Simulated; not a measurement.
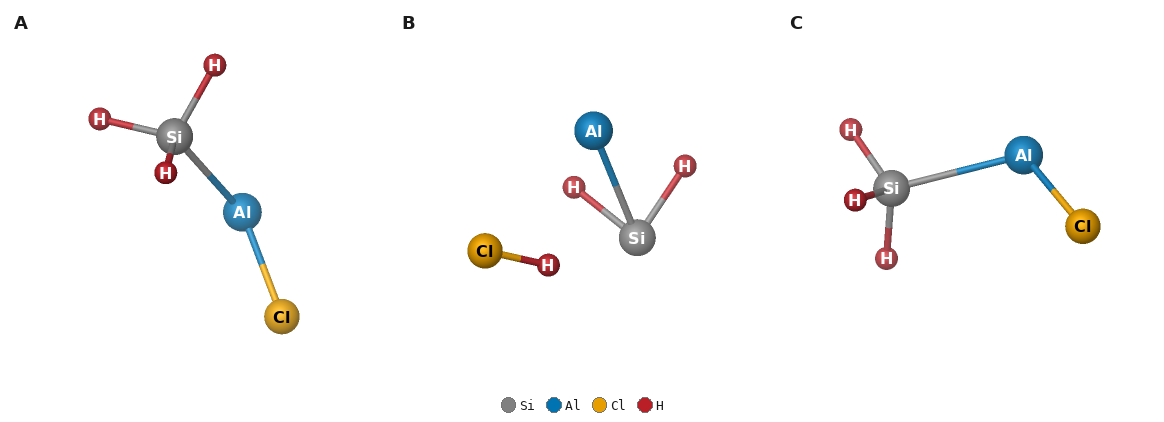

3 stationary structures of one formula. The species is neutral and a spin doublet. Geometries: PBE-D4/def2-SVP. Electronic energies: PBE-D4/def2-SVP, without zero-point energy. No frequency run is at hand to confirm each as a minimum.

Question: Rank them by energy, lowest first.

Answer: C is lowest; A lies 0.005 eV above it, B lies 2.354 eV above it (C1).

Time and hardware: 3 timed runs behind this (inputs of 6 atoms) needed 14 to 45 s of wall time each, on 2 threads of Arm Neoverse V1. The hosts were shared, and the program was a development build.
